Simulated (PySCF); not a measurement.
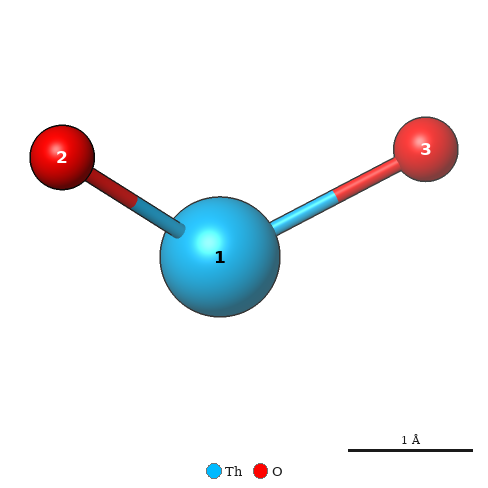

Orthographic view. Atoms fade into the background with distance from the viewer. The species is neutral and a spin singlet. Computed geometry: PBE0/RSC97/def2-SVP with core potentials optimisation.

Write a Z-matrix (Å, degrees) in the order of the atom numbers, with these reference atoms: 2 to 1; 3 to 1, 2.

```
Th 
O    1   1.889
O    1   1.889   2   118.4
```

The search tried a few shapes and spins; others may lie lower.

Run time: the run behind this (3 atoms in its input) took 23 s (wall time) on 4 threads (processor not recorded).
